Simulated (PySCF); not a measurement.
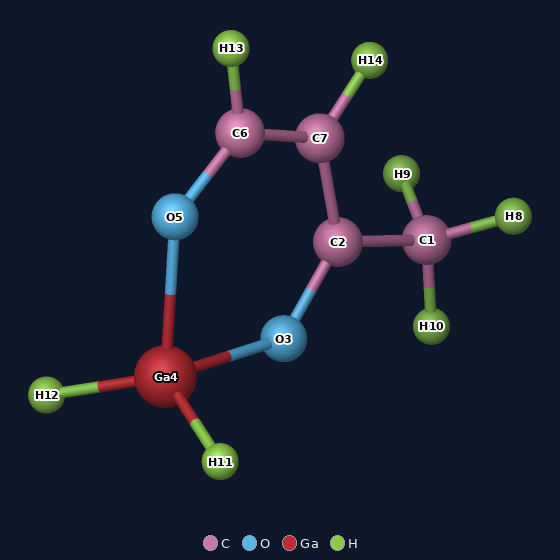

The molecule: C₄H₇GaO₂, SMILES CC1=[O+][GaH2-][O]C=C1, singlet.

Kohn-Sham orbital energies near the frontier, CAM-B3LYP/def2-SVPD, PySCF 2.14.0, at a GFN2-xTB geometry (no frequency check), isolated molecule; empty levels in grey, levels within 0.03 eV side by side.

Where do the frontier orbitals lie?

HOMO at −8.37 eV, LUMO at −0.80 eV, 7.57 eV apart.

On which atoms do HOMO and LUMO mostly sit?

HOMO: C7 27 %, O5 16 %, O3 12 %. LUMO: C2 25 %, C6 24 %, O3 15 % (Löwdin shares).

List the levels with the atoms that carry most of them (a dash for levels above zero or within 0.03 eV of another, where shares mean little).

| orbital | energy (eV) | Löwdin shares |
| --- | --- | --- |
| LUMO+1 | 0.93 | – |
| LUMO | −0.80 | C2 25 %, C6 24 %, O3 15 % |
| HOMO | −8.37 | C7 27 %, O5 16 %, O3 12 % |
| HOMO−1 | −9.71 | O5 33 %, O3 30 %, C6 8 % |
| HOMO−2 | −9.74 | Ga4 30 %, H12/H11 20 % each |

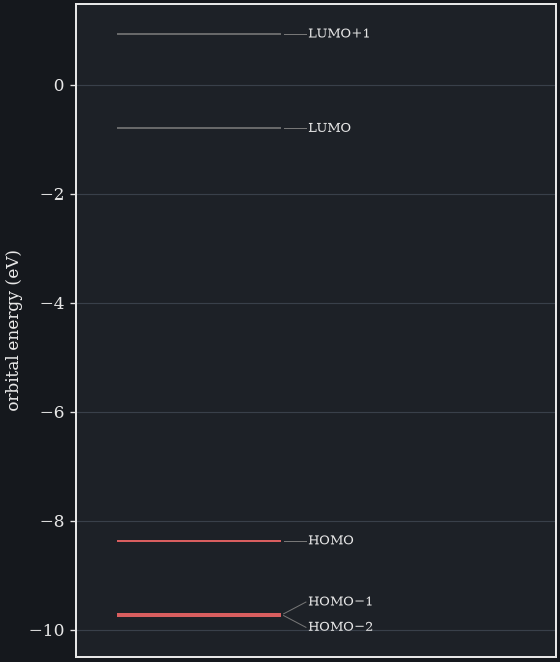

Note: the tight-binding geometry is rougher than a DFT one and adds to the error; empty levels above zero depend strongly on the basis.

Run time: the TDDFT CAM-B3LYP/def2-SVPD run behind this (14 atoms in its input) took 52 s (wall time) on one thread of Arm Neoverse V2, with a peak memory of 0.99 GiB. The host was shared with other jobs.
